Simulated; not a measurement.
ThAgS2: single-point calculation

The run: single-point calculation of ThAgS2 (4 atoms in the cell). Method and program: DFT, PBEsol, paw_fr, spin-orbit coupling.

The structure was built on a prototype by a generator; it need not be a known phase. The run did not end well.

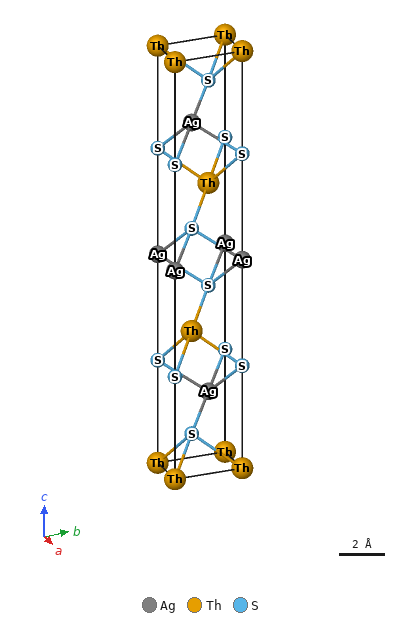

The structure as given in the input (ball-and-stick view of the cell 3 times as large as that of the calculation, set on its symmetry axes, seen slightly off an axis). Near neighbours in the crystal (not all of them lie inside the picture): Ag has 6 S at 2.74 Å; Th has 6 S at 2.83 Å; S has 3 Ag at 2.74 Å and 3 Th at 2.83 Å.

### Input
```yaml
crystal:
  lattice:
    - [1.986793475496, 1.147075747902, 6.2936876999]
    - [-1.986793475496, 1.147075747902, 6.2936876999]
    - [0.0, -2.294151495804, 6.2936876999]
  atoms:
    - { symbol: Ag, position: [0.5, 0.5, 0.5] }
    - { symbol: Th, position: [0.0, 0.0, 0.0] }
    - { symbol: S, position: [0.2458558044, 0.2458558044, 0.2458558044] }
    - { symbol: S, position: [0.7541441956, 0.7541441956, 0.7541441956] }
  symmetry: { detect: false }
basis:
  ecutwfc: 420
  ecutrho_ratio: 4
kpoints:
  mp_grid: { grid: [10, 10, 10] }
hamiltonian:
  xc: pbesol
  pseudopotentials: { kind: paw_fr }
scf:
  occupations: { method: gaussian, width: 0.05 }
output:
  forces: true
  stress: true
magnetization:
  noncollinear: true
  spin_orbit: true
```

Machine: 4 threads of Arm Neoverse V1, 24 GiB of memory available, shared host.

Launch command:
```bash
dft run input.yaml --threads 4 --pin off --max-ram 4096MiB --backend cpu --events-out ev --progress --plain --runs-dir out
```

### Log
```
basis.fft_grid_basis auto: the FFT boxes are laid along the combinations [[1, 0, -1], [0, 1, -1], [0, 0, 1]] of the cell's own vectors, 3.974, 3.974 and 6.699 Å long. The dense box has 27×27×45 points. Along the cell's own vectors, as sized, it would have 45×45×45, 2.78 times as many. Of the 12 symmetry operations that the crystal satisfies within crystal.symmetry.tolerance (time reversal apart; of a slab, those that keep its plane) the dense box along the cell's own vectors carries 12, and the one as laid loses 8 of those. basis.fft_grid_basis: typed keeps the cell's own vectors: state it where this run's energies or levels are differenced outside the engine with another run's, or held beside a run that keeps those vectors.
Engine: dft, aarch64-unknown-linux-gnu
Pseudopotentials: kind: paw_fr
Pseudopotential: Ag, paw_fr, valence charge 19, recommended cutoff 420 eV (normal), Ag.paw#standard-fr
Pseudopotential: Th, paw_fr, valence charge 12, recommended cutoff 420 eV (normal), Th.paw#standard-fr
Pseudopotential: S, paw_fr, valence charge 6, recommended cutoff 420 eV (normal), S.paw#standard-fr
Functional definition: PBEsol
  exchange = pbesol_x
  correlation = pbesol_c
non-collinear run that drives no moment, with spin-orbit: no starting moment large enough to seed its density (crystal.atoms[].spin), no starting occupations that ask for one, no magnetisation constraint and no magnetic field, so the semilocal B_xc is pinned to zero
Crystal: 4 atoms, lattice volume = 86.060 Å³
Basis set: ecut = 420 eV, 1701 PW (Γ), FFT grids on a1−a3, a2−a3, a3, exchange–correlation on 54×54×90 points (8 copies of the dense FFT grid, shifted against one another)
Bands: 52, of which v1, the nominal top of the filled ones, is band 43 counted from 1 (42 counted from 0)
Symmetry: 1 space group operations
k-points: 1000
Projection manifold: j_resolved (fully-relativistic pseudo-atomic orbitals)
Non-local potential: Ag, projectors of the file, l = 0: 3, l = 1: 4, l = 2: 4, l = 3: 2
Non-local potential: Th, projectors of the file, l = 0: 3, l = 1: 4, l = 2: 4, l = 3: 6
Non-local potential: S, projectors of the file, l = 0: 2, l = 1: 4, l = 2: 4
PAW form: soft (Blöchl's): semilocal exchange-correlation on the pseudo side does not see the compensation charge
PAW frozen core: Ag, regenerated for the run's functional, and the local potential with it (the file was generated under x = pbe(κ = 0.804, μ = 0.2195149727645171), c = pbe(β = 0.06672455060314922))
PAW frozen core: Th, regenerated for the run's functional, and the local potential with it (the file was generated under x = pbe(κ = 0.804, μ = 0.2195149727645171), c = pbe(β = 0.06672455060314922))
PAW frozen core: S, regenerated for the run's functional, and the local potential with it (the file was generated under x = pbe(κ = 0.804, μ = 0.2195149727645171), c = pbe(β = 0.06672455060314922))
PAW one-centre angular grid: Ag, 590 points (default); XC on 96 Gauss nodes
PAW one-centre angular grid: Th, 590 points (default); XC on 64 Gauss nodes
PAW one-centre angular grid: S, 110 points (default); XC on 64 Gauss nodes
Initial density: superposition of atomic densities (chi_scale 0.1, normalization cell, long waves kept (reshape's long-wave potential 0.04 eV rms))
Initial wavefunctions: pseudopotential atomic-orbital guess
Functional: x = pbesol(κ = 0.804, μ = 0.12345679012345678), c = pbesol(β = 0.046)
```

### Outcome

| quantity | value |
| --- | --- |
| outcome | stopped at the time limit |
| space group (tolerance 0.01 Å) | R-3m (166) |
| wall time | 52 s (CPU time 3.3 min) |
| peak memory | 3.3 GiB |

### Diagnosis

Settings chosen away from the usual ones: crystal.symmetry = {"detect": false}, hamiltonian.pseudopotentials = {"kind": "paw_fr"}, magnetization = {"noncollinear": true, "spin_orbit": true}. The run was cut off by its time limit, so the output is incomplete.
